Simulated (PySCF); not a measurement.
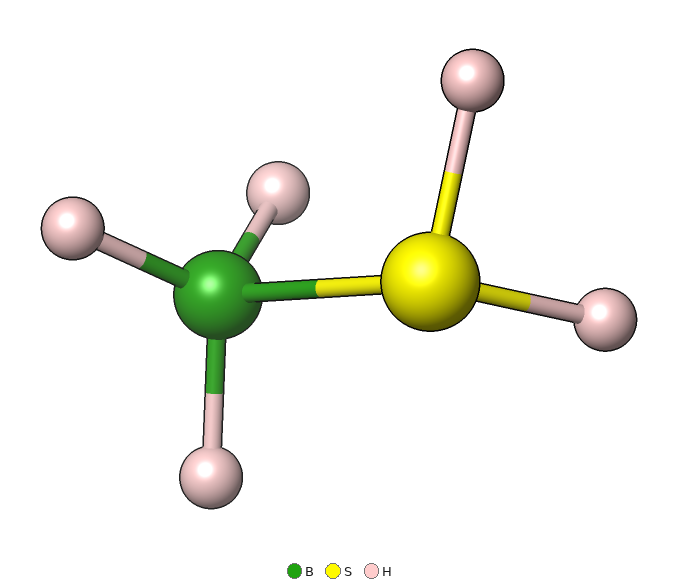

Every bond is drawn as one stick, whatever its order.

Computed geometry: PBE0-D4/def2-TZVP optimisation. No frequency run is at hand to confirm it as a minimum.

Description:

It has 7 atoms: 1 boron, 5 hydrogen and 1 sulfur (BH5S). The point group is Cs. Coordination: 1 B tetrahedral; 1 S trigonal pyramidal.

The PBE0-D4/def2-TZVP run behind this (7 atoms in its input) took 55 s of wall time on 4 threads of Intel Xeon 6975P-C. The host was shared with other jobs.
